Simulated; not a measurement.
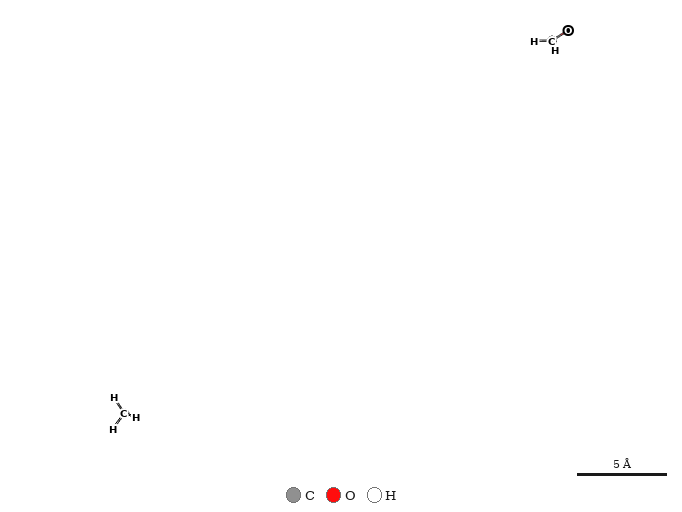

Simulated data, not a measurement (program: the program).

The picture shows a molecular structure as a ball-and-stick model. Every bond is drawn as one stick, whatever its order.

State: charge −1, singlet.

Question: Count the atoms of each element.

Answer: C₂H₅O⁻, 8 atoms: 2 carbon, 5 hydrogen and 1 oxygen. Judged by distances it falls into 2 fragments: CH2O, CH3.

Question: Count the bonded pairs by element.

Answer: 5 C–H, 1 C–O. Sticks follow a distance rule.

Timing: the PBE0-D4/def2-TZVPD run behind this (8 atoms in its input) took 2 min of wall time on 2 threads of Intel Xeon Platinum 8488C. The host was shared with other jobs. The program was a development build.
